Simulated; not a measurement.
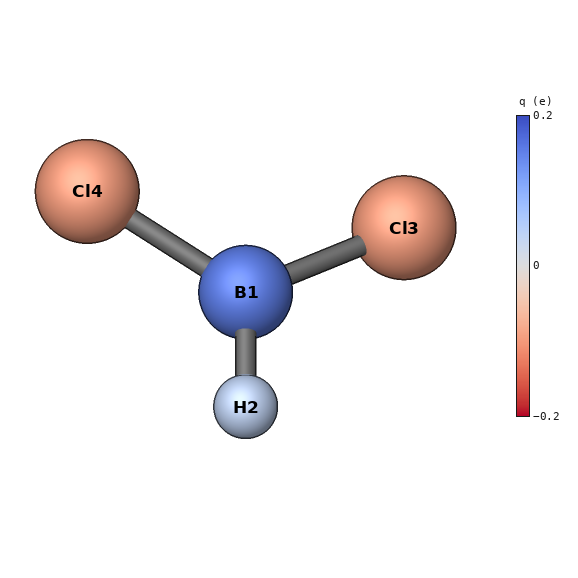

Atoms are coloured by their Mulliken charges. The geometry was computed by an optimisation with PBE0-D4/def2-TZVP. Method: RKS PBE0-D4/def2-TZVP.

List the Mulliken charges.

| atom | value (e) |
| --- | --- |
| B1 | 0.15 |
| H2 | 0.04 |
| Cl3 | −0.09 |
| Cl4 | −0.09 |

Mulliken values depend strongly on the basis set and can even reverse the polarity of a bond.

A run of the PBE0-D4/def2-TZVP vibrational analysis behind this (4 atoms in its input) took 9 s (wall time) on 4 threads of Arm Neoverse V1. The host was shared, so the time is rough. The program was a development build.
